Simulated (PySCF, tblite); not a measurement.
**C₄H₁₁GeNO: geometry, infrared bands and NMR shifts**

Wanted: the infrared bands and NMR shifts of C₄H₁₁GeNO (`C[C](=O)[GeH2][N](C)C`), by calculation.

Computed with tblite 0.8.0 and PySCF 2.14.0, with density-fitted response routines of our own, on a single molecule in the gas phase. Atoms are numbered from 0 throughout.

### Step 1. The molecule as given

18 atoms, charge 0, multiplicity 1; geometry from: force field or distance geometry start.

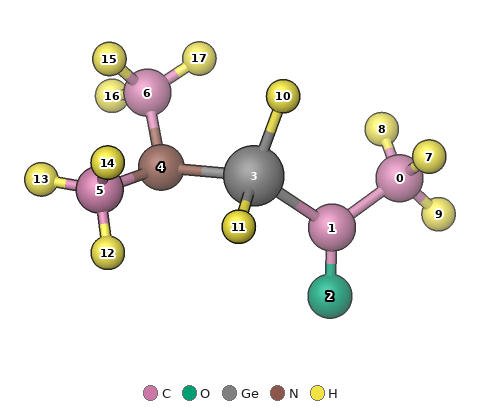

As it starts; carbon pink, oxygen teal, germanium grey, nitrogen brown, hydrogen yellow, atoms numbered.

### Step 2. Relaxing the molecule with GFN2-xTB

What the job is given:

```
{"job": {"kind": "relax", "xc": "GFN2-xTB", "basis": "xTB"}, "charge": 0, "multiplicity": 1}
C      2.935500     0.586000    -0.144500
C      1.975400    -0.419100    -0.729000
O      2.286700    -1.069900    -1.707400
Ge     0.301400    -0.620200     0.193300
N     -1.124900    -0.020500    -0.788400
C     -2.181500    -1.028600    -0.696500
C     -1.589700     1.306100    -0.439800
H      3.190600     0.247700     0.888800
H      2.520200     1.596000    -0.108300
H      3.825200     0.604300    -0.761600
H      0.350500     0.011500     1.619300
H      0.086000    -2.156200     0.431600
H     -1.792100    -1.899100    -1.263300
H     -3.121800    -0.687500    -1.162400
H     -2.320500    -1.383800     0.342600
H     -2.474700     1.154600     0.262700
H     -2.016700     1.865000    -1.292700
H     -0.858300     1.920100     0.079300
```

Launch:

```sh
$ OMP_NUM_THREADS=1 python probes_run.py task.json out
```

The driver reads the jobs from task.json and runs them one after another.

What it wrote:

```text
step      E/eV     max force
  0    -626.67880    2.103
  1    -626.82599    1.350
  2    -626.87332    1.087
  3    -626.90949    0.584
  4    -626.94140    0.431
  5    -626.96826    0.508
  6    -626.98849    0.335
  7    -627.00423    0.314
  8    -627.02281    0.400
  9    -627.04296    0.469
 10    -627.06070    0.337
 11    -627.07171    0.261
 12    -627.07911    0.269
 13    -627.08683    0.341
 14    -627.09543    0.302
 15    -627.10406    0.232
 16    -627.11230    0.196
 17    -627.11980    0.197
 18    -627.12593    0.210
 19    -627.13063    0.186
 20    -627.13462    0.188
 21    -627.13861    0.206
 22    -627.14243    0.178
 23    -627.14546    0.111
 24    -627.14754    0.109
 25    -627.14918    0.111
 26    -627.15094    0.119
 27    -627.15331    0.119
 28    -627.15687    0.171
 29    -627.16204    0.199
 30    -627.16845    0.231
 31    -627.17504    0.239
 32    -627.18124    0.245
 33    -627.18559    0.184
 34    -627.18735    0.279
 35    -627.19164    0.162
 36    -627.19455    0.109
 37    -627.19776    0.107
 38    -627.20041    0.128
 39    -627.20282    0.128
 40    -627.20515    0.095
 41    -627.20707    0.109
 42    -627.20886    0.137
 43    -627.21056    0.120
 44    -627.21137    0.089
 45    -627.21205    0.050
 46    -627.21238    0.050
 47    -627.21296    0.052
 48    -627.21338    0.065
 49    -627.21383    0.050
 50    -627.21414    0.049
 51    -627.21448    0.059
 52    -627.21491    0.073
 53    -627.21545    0.072
 54    -627.21604    0.062
 55    -627.21661    0.049
 56    -627.21716    0.049
 57    -627.21777    0.071
 58    -627.21836    0.078
 59    -627.21887    0.072
 60    -627.21937    0.067
 61    -627.22000    0.096
 62    -627.22096    0.125
 63    -627.22267    0.117
 64    -627.22474    0.096
 65    -627.22604    0.070
 66    -627.22733    0.076
 67    -627.22836    0.070
 68    -627.22912    0.067
 69    -627.22963    0.059
 70    -627.23007    0.058
 71    -627.23058    0.061
 72    -627.23119    0.038
 73    -627.23154    0.036
 74    -627.23188    0.043
 75    -627.23229    0.050
 76    -627.23274    0.052
 77    -627.23320    0.044
 78    -627.23370    0.075
 79    -627.23435    0.074
 80    -627.23525    0.077
 81    -627.23627    0.065
 82    -627.23707    0.084
 83    -627.23790    0.078
 84    -627.23859    0.077
 85    -627.23984    0.083
 86    -627.24095    0.086
 87    -627.24204    0.112
 88    -627.24292    0.127
 89    -627.24374    0.088
 90    -627.24486    0.067
 91    -627.24594    0.083
 92    -627.24684    0.088
 93    -627.24765    0.097
 94    -627.24829    0.094
 95    -627.24906    0.065
 96    -627.24968    0.043
 97    -627.25000    0.038
 98    -627.25021    0.039
 99    -627.25045    0.040
100    -627.25081    0.045
101    -627.25141    0.065
102    -627.25238    0.090
103    -627.25373    0.092
104    -627.25529    0.134
105    -627.25692    0.091
106    -627.25829    0.107
107    -627.25968    0.096
108    -627.26142    0.096
109    -627.26340    0.107
110    -627.26562    0.144
111    -627.26810    0.243
112    -627.27197    0.277
113    -627.27717    0.209
114    -627.28322    0.252
115    -627.28559    0.233
116    -627.29132    0.186
117    -627.29430    0.174
118    -627.29836    0.219
119    -627.30148    0.120
120    -627.30545    0.123
121    -627.30877    0.121
122    -627.31061    0.133
123    -627.31270    0.130
124    -627.31530    0.085
125    -627.31693    0.093
126    -627.31852    0.082
127    -627.31973    0.077
128    -627.32163    0.090
129    -627.32355    0.103
130    -627.32486    0.112
131    -627.32591    0.098
132    -627.32689    0.066
133    -627.32783    0.062
134    -627.32867    0.073
135    -627.32982    0.082
136    -627.33152    0.093
137    -627.33394    0.114
138    -627.33679    0.133
139    -627.33950    0.116
140    -627.34167    0.131
141    -627.34309    0.118
142    -627.34321    0.173
143    -627.34530    0.085
144    -627.34571    0.045
145    -627.34593    0.046
146    -627.34608    0.032
147    -627.34618    0.041
148    -627.34630    0.053
149    -627.34642    0.035
150    -627.34661    0.029
151    -627.34675    0.027
152    -627.34686    0.028
153    -627.34696    0.027
154    -627.34705    0.023
155    -627.34712    0.022
156    -627.34717    0.018
157    -627.34721    0.017
158    -627.34725    0.018
159    -627.34730    0.023
160    -627.34736    0.027
161    -627.34742    0.023
162    -627.34748    0.019
163    -627.34754    0.023
164    -627.34759    0.020
165    -627.34763    0.016
166    -627.34767    0.014
167    -627.34772    0.016
168    -627.34776    0.016
169    -627.34779    0.014
170    -627.34782    0.015
171    -627.34784    0.013
172    -627.34789    0.014
173    -627.34795    0.022
174    -627.34804    0.028
175    -627.34814    0.027
176    -627.34824    0.023
177    -627.34833    0.023
178    -627.34840    0.017
179    -627.34846    0.017
180    -627.34852    0.021
181    -627.34859    0.023
182    -627.34869    0.027
183    -627.34883    0.036
184    -627.34903    0.041
185    -627.34932    0.048
186    -627.34971    0.047
187    -627.34999    0.184
188    -627.35060    0.059
189    -627.35112    0.057
190    -627.35187    0.199
191    -627.35211    0.103
192    -627.35257    0.090
193    -627.35296    0.105
194    -627.35332    0.074
195    -627.35370    0.026
196    -627.35382    0.045
197    -627.35401    0.027
198    -627.35422    0.041
199    -627.35437    0.048
200    -627.35460    0.068
201    -627.35493    0.068
202    -627.35543    0.087
203    -627.35602    0.056
204    -627.35205    0.602
205    -627.35664    0.048
206    -627.35692    0.043
207    -627.35734    0.165
208    -627.35761    0.025
209    -627.35770    0.019
210    -627.35776    0.019
211    -627.35780    0.015
212    -627.35781    0.011
213    -627.35782    0.015
214    -627.35783    0.014
215    -627.35784    0.012
216    -627.35785    0.007
```

Relaxation path: (not every step is listed)

```
step  energy from step 0 (eV)  largest force (eV/Å)
   0                   0.0000                2.1026
   1                  -0.1472                1.3495
   2                  -0.1945                1.0869
   3                  -0.2307                0.5837
   4                  -0.2626                0.4312
   5                  -0.2895                0.5078
   6                  -0.3097                0.3350
   7                  -0.3254                0.3140
   8                  -0.3440                0.4000
  28                  -0.4781                0.1711
  48                  -0.5346                0.0646
  68                  -0.5503                0.0670
  88                  -0.5641                0.1271
 108                  -0.5826                0.0962
 128                  -0.6428                0.0902
 148                  -0.6675                0.0526
 168                  -0.6690                0.0158
 188                  -0.6718                0.0587
 208                  -0.6788                0.0248
 211                  -0.6790                0.0153
 212                  -0.6790                0.0114
 213                  -0.6790                0.0151
 214                  -0.6790                0.0137
 215                  -0.6790                0.0118
 216                  -0.6790                0.0070
```

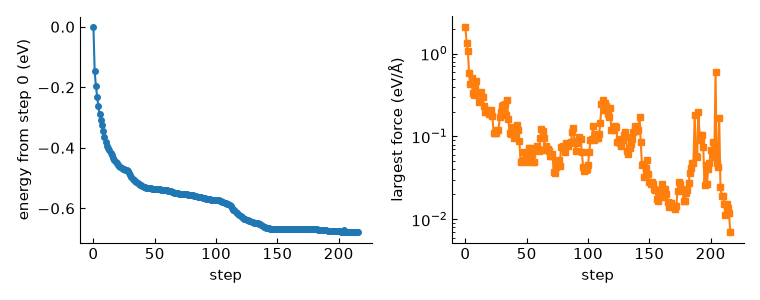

Energy and force, step by step.

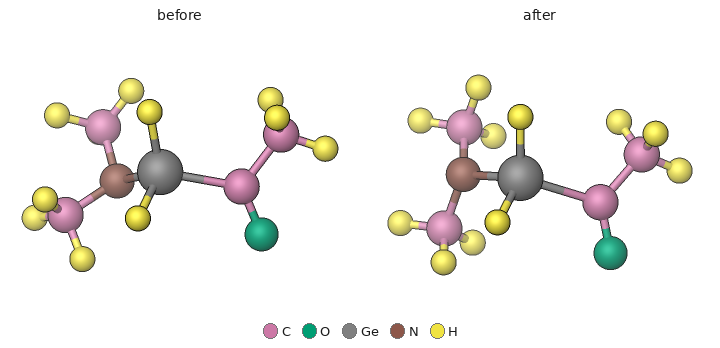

Before and after, at one scale.

Distances of close pairs at the start and the end, largest changes first:

```
   bond  before (Å)  after (Å)  change (Å)
 C1–Ge3       1.922      2.041      +0.119
Ge3–H11       1.569      1.504      -0.065
 C6–H15       1.140      1.093      -0.047
Ge3–H10       1.560      1.516      -0.045
  C0–H7       1.117      1.090      -0.027
 C5–H12       1.109      1.090      -0.020
  N4–C5       1.463      1.447      -0.016
 C5–H14       1.107      1.093      -0.013
```

The next job starts from the end point, and lists it.

### Step 3. Vibrational analysis with GFN2-xTB

What the job is given:

```
{"job": {"kind": "ir", "xc": "GFN2-xTB", "basis": "xTB"}, "charge": 0, "multiplicity": 1}
C      2.681749     0.650548    -0.545266
C      1.835679    -0.573020    -0.707885
O      1.953996    -1.361698    -1.607669
Ge     0.329420    -0.833026     0.643973
N     -1.313605    -0.210154     0.108204
C     -1.974214    -0.893538    -0.983463
C     -1.540017     1.217600     0.062504
H      3.296056     0.517193     0.344719
H      2.035054     1.511145    -0.374841
H      3.320330     0.817550    -1.410244
H      0.576681    -0.083676     1.938222
H      0.083405    -2.300105     0.867788
H     -1.788471    -1.964028    -0.900400
H     -1.626122    -0.555289    -1.967810
H     -3.051650    -0.716862    -0.924834
H     -2.611650     1.418160     0.142921
H     -1.180721     1.677294    -0.868152
H     -1.034676     1.688224     0.905819
```

What it wrote:

```text
mode    cm-1     km/mol
  1      28.5      4.88
  2      50.7      1.52
  3      58.5      1.53
  4     110.1      0.44
  5     192.5      1.55
  6     203.8      8.01
  7     235.5      0.26
  8     260.4      0.64
  9     289.7      7.68
 10     294.0      7.98
 11     332.8     19.05
 12     425.1     19.85
 13     442.3     63.98
 14     525.4     42.61
 15     558.5     36.44
 16     663.9      5.75
 17     683.7    280.69
 18     744.3    179.07
 19     946.5      3.20
 20     967.0      8.89
 21     975.2     50.29
 22    1049.5      0.11
 23    1087.1      0.99
 24    1099.5     90.22
 25    1131.6      4.02
 26    1191.2     40.46
 27    1236.1     11.07
 28    1352.8     33.35
 29    1414.0      0.19
 30    1422.5      2.11
 31    1435.9     12.04
 32    1439.8     16.58
 33    1472.4      2.31
 34    1480.3      7.63
 35    1499.9      6.16
 36    1508.7      2.14
 37    1746.5    350.39
 38    1864.5    283.65
 39    1987.0    512.40
 40    2867.2     63.66
 41    2881.7     63.89
 42    2951.7     20.93
 43    2955.4    107.59
 44    2992.0     39.47
 45    2996.0      7.04
 46    2997.1     31.83
 47    3006.5      3.55
 48    3029.8     24.33
```

The strongest bands and the atoms that carry them (share of the mass-weighted mode):

```
cm⁻¹  km/mol                        atoms
 442    64.0  H10 32 %, H11 27 %, C1 14 %
 684   280.7           H11 50 %, H10 39 %
 744   179.1           H10 49 %, H11 48 %
1100    90.2    C1 42 %, H9 29 %, C0 21 %
1746   350.4             C1 58 %, O2 38 %
1864   283.6           H10 82 %, H11 15 %
1987   512.4           H11 82 %, H10 16 %
2955   107.6           H15 72 %, H14 18 %
```

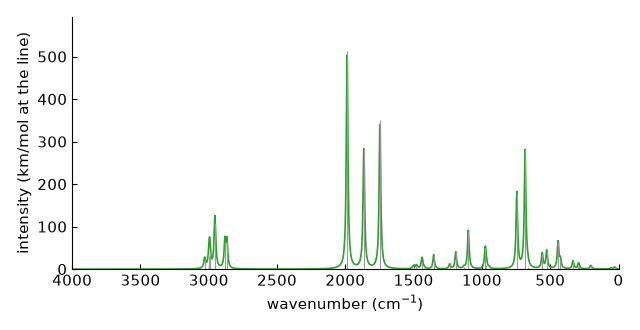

The infrared spectrum from these modes, unscaled. Lines are broadened to a width of 14 cm⁻¹ (Lorentzian).

### Step 4. Nuclear shieldings: PBE0/pcSseg-1

Settings changed since step 3:

```diff
@@ -1,2 +1,2 @@
-{"job": {"kind": "ir", "xc": "GFN2-xTB", "basis": "xTB"}, "charge": 0, "multiplicity": 1}
+{"job": {"kind": "nmr", "xc": "PBE0", "basis": "pcSseg-1"}, "charge": 0, "multiplicity": 1}
 C      2.681749     0.650548    -0.545266
```

With the program's defaults for keys left out, this is: GIAO PBE0/pcSseg-1 NMR shielding, non-relativistic, gas phase.

What it wrote:

```text
coarse grid: 65632 points
cycle   1  E = -2364.9717865497  dE =  3.636e-02  |g| = 1.158e+00  |ddm| = 3.776e+00
cycle   2  E = -2364.4298188368  dE =  5.420e-01  |g| = 1.992e+00  |ddm| = 2.365e+00
cycle   3  E = -2365.1165054889  dE = -6.867e-01  |g| = 4.086e-01  |ddm| = 1.982e+00
cycle   4  E = -2365.1451668484  dE = -2.866e-02  |g| = 1.049e-01  |ddm| = 3.073e-01
cycle   5  E = -2365.1465849576  dE = -1.418e-03  |g| = 3.323e-02  |ddm| = 9.160e-02
cycle   6  E = -2365.1467972165  dE = -2.123e-04  |g| = 1.222e-02  |ddm| = 3.400e-02
cycle   7  E = -2365.1468271304  dE = -2.991e-05  |g| = 2.339e-03  |ddm| = 1.317e-02
cycle   8  E = -2365.1468282862  dE = -1.156e-06  |g| = 6.056e-04  |ddm| = 2.601e-03
final grid: 139168 points
cycle   9  E = -2365.1468295161  dE =  9.062e-08  |g| = 1.029e-03  |ddm| = 1.922e-03
cycle  10  E = -2365.1468289423  dE =  5.738e-07  |g| = 2.028e-03  |ddm| = 2.439e-03
cycle  11  E = -2365.1468297240  dE = -7.817e-07  |g| = 1.721e-04  |ddm| = 1.557e-03
cycle  12  E = -2365.1468297307  dE = -6.699e-09  |g| = 2.415e-05  |ddm| = 1.392e-04
cycle  13  E = -2365.1468297308  dE = -1.119e-10  |g| = 6.793e-06  |ddm| = 2.345e-05
converged SCF energy = -2365.1468297308

GIAO shielding tensors (ppm)
atom      isotropic    diamagn.    paramagn.     s11        s22        s33       span
  0 C      143.237     252.383    -109.146    108.688    131.734    189.290     80.603
  1 C      -49.576     255.859    -305.435   -134.615   -103.696     89.584    224.199
  2 O     -475.177     401.106    -876.283  -1260.519   -477.782    312.771   1573.290
  3 Ge    1437.125    2759.034   -1321.909   1337.430   1433.898   1540.047    202.616
  4 N      229.876     329.455     -99.579    209.907    220.335    259.387     49.480
  5 C      141.819     245.726    -103.907    118.247    123.064    184.146     65.899
  6 C      141.555     247.134    -105.579    118.119    122.075    184.472     66.353
  7 H       29.192      28.873       0.319     26.406     28.812     32.359      5.953
  8 H       29.086      31.895      -2.809     26.409     29.820     31.028      4.619
  9 H       29.420      28.144       1.276     26.664     26.977     34.620      7.956
 10 H       26.718      31.256      -4.538     21.056     22.244     36.853     15.797
 11 H       27.428      31.111      -3.683     21.191     22.891     38.202     17.011
 12 H       28.727      30.556      -1.829     23.937     27.065     35.178     11.241
 13 H       29.191      30.847      -1.656     24.422     27.647     35.504     11.082
 14 H       29.117      29.199      -0.083     24.599     26.366     36.385     11.786
 15 H       28.988      29.922      -0.934     24.556     26.244     36.165     11.609
 16 H       29.127      31.635      -2.508     24.430     27.634     35.316     10.886
 17 H       28.622      31.548      -2.926     24.034     27.118     34.713     10.679
```

Wall time 74 s (1 thread of Arm Neoverse N1, shared host); peak memory 0.88 GiB.

The references, computed at this level on geometries of the same kind, shield at (ppm): 1H TMS 31.72, 13C TMS 186.9, 15N NH3 267.7, 17O H2O 336.1, 73Ge GeMe4 1331. Their shielding less the atom's gives the shift. The references are single molecules in the gas phase, so shifts against H2O, NH3, PH3, H3PO4 or CFCl3 are not on the usual liquid scales and can be off by tens of ppm. Atoms listed in one row are averaged.

```
                       atoms                                  environment  σ (ppm)  δ (ppm)
                          C1                              carbonyl carbon    -49.6    236.5
                      C5, C6                    methyl carbon bonded to N    141.7     45.2
                          C0                methyl carbon α to a carbonyl    143.2     43.7
                    H10, H11       hydrogen on a germanium bonded to C, N    27.07     4.64
H12, H13, H14, H15, H16, H17      hydrogen on a methyl carbon bonded to N    28.96     2.76
                  H7, H8, H9  hydrogen on a methyl carbon α to a carbonyl    29.23     2.48
                          O2                              carbonyl oxygen   -475.2    811.3
                         Ge3                germanium bonded to C, N, 2 H     1437     -106
                          N4                   nitrogen bonded to 2 C, Ge    229.9     37.9
```

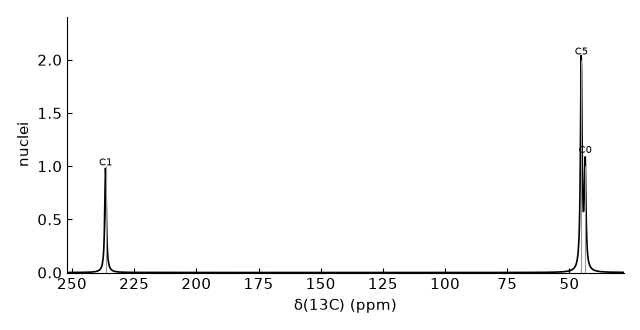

13C lines at the computed shifts, without couplings. Lines are broadened to a width of 0.77 ppm (Lorentzian).

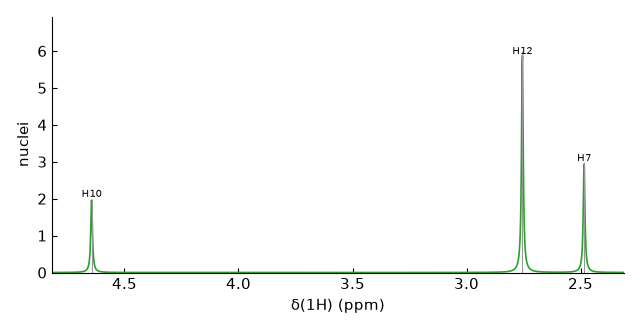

1H lines at the computed shifts, without couplings. Lines are broadened to a width of 0.01 ppm (Lorentzian).

The run also stored atomic charges by several schemes (e):

```
 atoms  Mulliken    IAO  Hirshfeld  ESP fit
    C0     -0.24  -0.47      -0.13    -0.57
    C1     -0.07   0.17       0.09     0.69
    O2     -0.34  -0.38      -0.23    -0.50
   Ge3      0.59   0.65       0.35     0.02
    N4     -0.84  -0.45      -0.18    -0.10
C5, C6     -0.07  -0.30      -0.08    -0.46
```

Mulliken charges:

C0 -0.24; C1 -0.07; O2 -0.34; Ge3 0.59; N4 -0.84; C5 -0.07; C6 -0.07; H7 0.14; H8 0.14; H9 0.13; H10 -0.02; H11 0.00; H12 0.12; H13 0.09; H14 0.11; H15 0.11; H16 0.09; H17 0.11

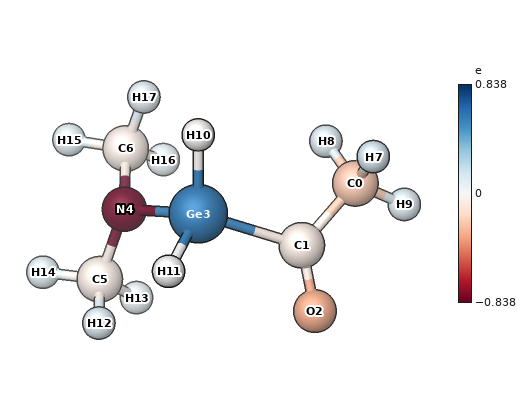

Mulliken charges, as colours on the atoms.

Mayer bond orders: C0–C1 0.98, C1–O2 1.94, C1–Ge3 0.75, Ge3–N4 0.88, N4–C5 0.96, N4–C6 0.96.

### Step 5. Outcome

| quantity | value |
| --- | --- |
| strongest single infrared mode (GFN2-xTB) | 1987 cm⁻¹, 512 km/mol |
| zero-point energy (GFN2-xTB) | 87.3 kcal/mol |
| 13C shifts against TMS (PBE0/pcSseg-1, means over atoms taken as alike) | 236.5, 45.2, 43.7 ppm |
| 1H shifts against TMS (PBE0/pcSseg-1, means over atoms taken as alike) | 4.64, 2.76, 2.48 ppm |
| 17O shifts against H2O (PBE0/pcSseg-1) | 811.3 ppm |
| 73Ge shifts against GeMe4 (PBE0/pcSseg-1) | -106 ppm |
| 15N shifts against NH3 (PBE0/pcSseg-1) | 37.9 ppm |

What this shows: The optimisation took 216 steps and gained 0.679 eV; among the close pairs (by a distance rule), C1–Ge3 changed most, from 1.922 to 2.041 Å. All 48 modes are real, so the xTB geometry is a minimum. The strongest single mode, at 1987 cm⁻¹, moves mainly H11. GFN2-xTB is a fitted tight-binding method: band positions and strengths are rough. Its intensities can rank the bands wrongly. At PBE0/pcSseg-1: The widest tensor belongs to O2: span 1573 ppm, with a paramagnetic part of -876 ppm. Spin-orbit coupling is left out, which matters for shieldings and couplings at and beside the heavy atoms.
